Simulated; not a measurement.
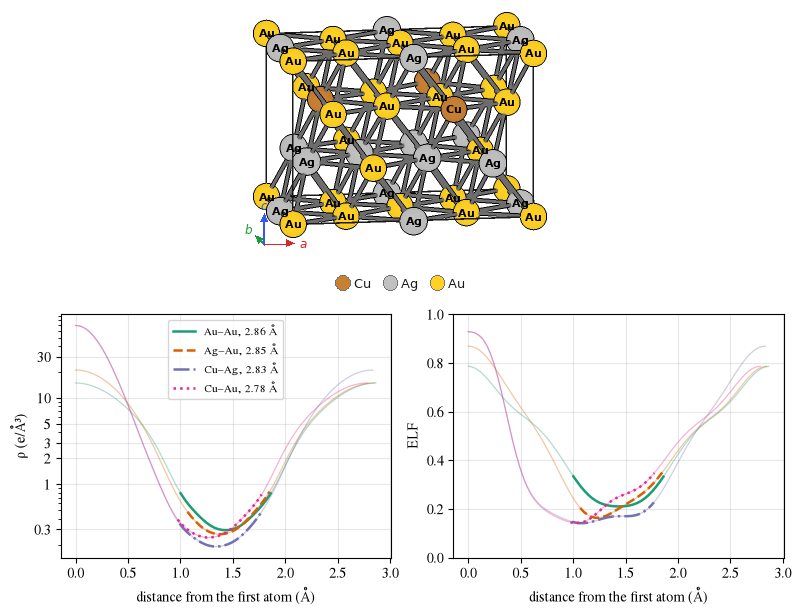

Figure. CuAg4Au7. Valence pseudo-density and ELF along straight lines between neighbouring atoms. Thin, pale parts lie inside the atomic spheres. The structure is drawn too.

Space group Cm; a generated structure, not necessarily the stable one; computed without spin polarisation.

These are results of DFT PBE, scalar-relativistic, plane waves, PAW, not measurements.

Core electrons are frozen (PAW), and the valence fields are smoothed inside the atomic spheres.

Input file:

```
crystal:
  lattice:
    - [-4.165064, -4.189171, 0.002619]
    - [0.0, 4.18655, 4.18658]
    - [-3.998358, 4.02371, -4.023767]
  atoms:
    - { symbol: Cu, position: [0.8384347807, 0.6705910278, 0.6737418195] }
    - { symbol: Ag, position: [0.6711100412, 0.3413147564, 0.3384257381] }
    - { symbol: Ag, position: [0.5027324183, 0.5027371399, 0.9964568601] }
    - { symbol: Ag, position: [0.6710763177, 0.8324796956, 0.3384228623] }
    - { symbol: Ag, position: [0.1630114305, 0.8328736534, 0.335218097] }
    - { symbol: Au, position: [0.5005585385, 0.0016375918, 0.0010393651] }
    - { symbol: Au, position: [0.9968630411, 0.9948746331, 0.9955706723] }
    - { symbol: Au, position: [0.8329767748, 0.1677866866, 0.6663424976] }
    - { symbol: Au, position: [0.3350153826, 0.169787436, 0.6631173336] }
    - { symbol: Au, position: [0.1671823053, 0.3349467598, 0.3293560725] }
    - { symbol: Au, position: [0.9968313543, 0.5046719148, 0.9955577383] }
    - { symbol: Au, position: [0.3349121288, 0.6679336322, 0.6631156219] }
basis:
  ecutwfc: 420
kpoints:
  mp_grid: { grid: [7, 7, 5] }
hamiltonian:
  xc: pbe
scf:
  occupations: { method: gaussian, width: 0.1 }
  n_extra_bands: 8
output:
  forces: true
  stress: true
  eigenvalues: true
  populations: true
  dos:
    method: { smearing: { sigma: 0.1, scheme: gaussian } }
    projected: true
    de: 0.02
  write_density: true
  write_potential: true
  elf: true
  volumetric_format: npy
```

Run with:

```sh
dft run input.yaml --threads 4 --pin off --max-ram 9216MiB --backend cpu --events-out ev --progress --plain --runs-dir out
```

Below, planes, directions and counts refer to the conventional cell (a = 10.22 Å, b = 5.92 Å, c = 6.95 Å, α = 90.00°, β = 90.34°, γ = 90.00°).

Question: What can be read from the curves?

Answer: Au–Au (2.86 Å): ρ is about 0.29 e/Å³ halfway; the ELF is about 0.20 at the midpoint: no shared electron pair shows on this line.
Ag–Au (2.85 Å): ρ at the midpoint is about 0.27 e/Å³; the ELF is about 0.20 at the midpoint; no shared electron pair shows on this line.
Cu–Ag (2.83 Å): ρ is about 0.2 e/Å³ halfway; the ELF is about 0.15 at the midpoint (no localised pair shows between them).
Cu–Au (2.78 Å): ρ at the midpoint is about 0.26 e/Å³; the ELF is about 0.25 at the midpoint; no localised pair shows between them.

Cost: the PBE single point behind this (12 atoms in its input) took 58 s on 4 threads of Intel Xeon 6975P-C (Granite Rapids), with a peak memory of 2.4 GiB. The host was shared with other jobs. The program was a development build.
